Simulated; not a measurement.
# Simulated scanning tunnelling microscopy of Pd(110)-(3x1)-S, longbridge site

Constant-current images of Pd(110)-(3x1)-S, longbridge site, simulated with PBE, 16 × 8 k-points in the plane, at a sample bias of −0.4 V and +0.4 V. Heights count from the topmost atom.

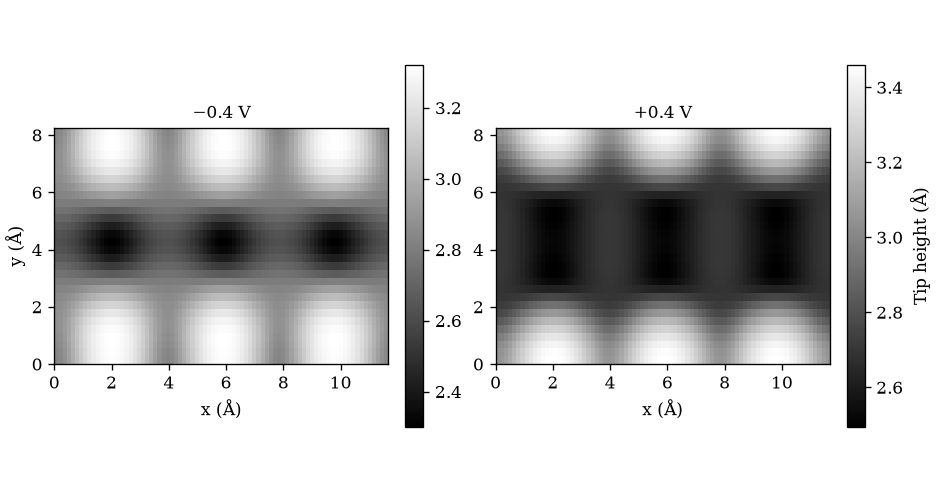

At −0.4 V, where electrons tunnel out of filled states of the sample, the tip stands highest 0.8 Å beside an S atom of the outermost layer, and its height varies by 1.02 Å. At +0.4 V, where electrons tunnel into empty states of the sample, the tip stands highest over an S atom of the outermost layer, and its height varies by 0.96 Å. The images rest on the density of states at the tip's centre (Tersoff–Hamann), without a real tip's shape or forces.

Run time: 5.3 min on 4 threads of Arm Neoverse V2, shared host (SCF and DOS, PBE, Pd15S, 16 atoms, k-mesh 16×8×1, cutoff 420 eV).
